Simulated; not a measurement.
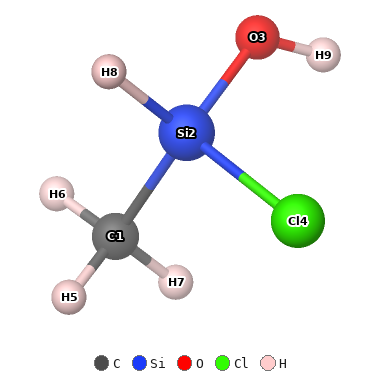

The system is CH₅ClOSi (SMILES C[SiH](O)Cl) with the probe Br-; the picture shows it without the atoms that are moved over the map. The probe is moved over a plane parallel to the molecule's main plane, 4.21 Å above it. Coordinates scanned: (1) x of the probe's Br atom; (2) y of the probe's Br atom. Nothing is relaxed (molecule and probe rigid). The scan uses a 13 × 13 grid. Points are written as (first, second). Energies: kcal/mol, counted from the lowest grid point. Theory: RHF/def2-SVPD.

Range: x of the probe's Br atom from −3.6 to 3.6 Å; y of the probe's Br atom from −3.6 to 3.6 Å.

Predict the map.

The lowest grid point is at (2.4 Å, 1.8 Å) [nearest 1 H at 3.84 Å]. No other kind of well shows on this grid. The highest grid point, (0.0 Å, −0.6 Å) [nearest 1 H at 2.33 Å], lies 9.2 kcal/mol above the lowest. Fitted over the points near the minimum, the curvatures are about 0.013 and 0.059 eV/Å² along the soft and the stiff direction.

```csv
"y of the probe's Br atom ↓, x of the probe's Br atom →",−3.6,−3.0,−2.4,−1.8,−1.2,−0.6,0.0,0.6,1.2,1.8,2.4,3.0,3.6
3.6,5.2,4.9,4.4,3.8,3.0,2.3,1.7,1.2,1.0,0.9,1.0,1.2,1.4
3.0,5.4,5.0,4.4,3.7,2.9,2.0,1.3,0.8,0.5,0.4,0.5,0.8,1.1
2.4,5.6,5.2,4.5,3.7,2.8,1.9,1.2,0.6,0.2,0.1,0.2,0.4,0.8
1.8,5.8,5.3,4.7,3.9,3.1,2.3,1.7,1.0,0.4,0.0,0.0,0.2,0.6
1.2,6.0,5.5,4.9,4.3,3.9,3.7,3.4,2.5,1.3,0.4,0.0,0.2,0.5
0.6,6.1,5.7,5.2,4.9,5.2,6.0,6.4,5.2,2.9,1.1,0.3,0.3,0.6
0.0,6.2,5.8,5.4,5.3,6.2,8.1,9.1,7.6,4.4,1.9,0.8,0.6,0.9
−0.6,6.2,5.8,5.5,5.4,6.4,8.2,9.2,7.8,4.8,2.4,1.4,1.2,1.4
−1.2,6.2,5.9,5.5,5.3,5.7,6.7,7.2,6.2,4.3,2.7,2.0,1.8,1.9
−1.8,6.2,5.9,5.6,5.3,5.2,5.4,5.5,4.9,3.9,3.1,2.7,2.5,2.6
−2.4,6.2,6.0,5.7,5.4,5.2,5.1,4.9,4.5,4.1,3.7,3.4,3.2,3.2
−3.0,6.2,6.0,5.8,5.6,5.4,5.2,5.1,4.8,4.5,4.3,4.0,3.8,3.7
−3.6,6.1,6.1,6.0,5.8,5.7,5.5,5.4,5.2,5.0,4.7,4.5,4.3,4.1
```

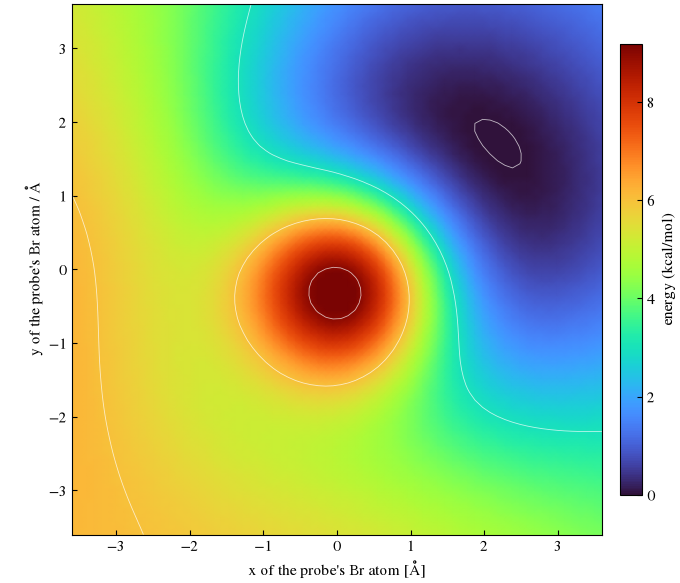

The picture shows a smooth colour map with a few white contour lines. Between grid points the surface is interpolated.

Each point was launched as `dft run input.yaml --threads 1 --pin off --max-ram 2560MiB --backend cpu --events-out ev --progress --plain --runs-dir out`. Time for the 169 points that were run: 26 min on 1 thread of Arm Neoverse V2 (shared host).
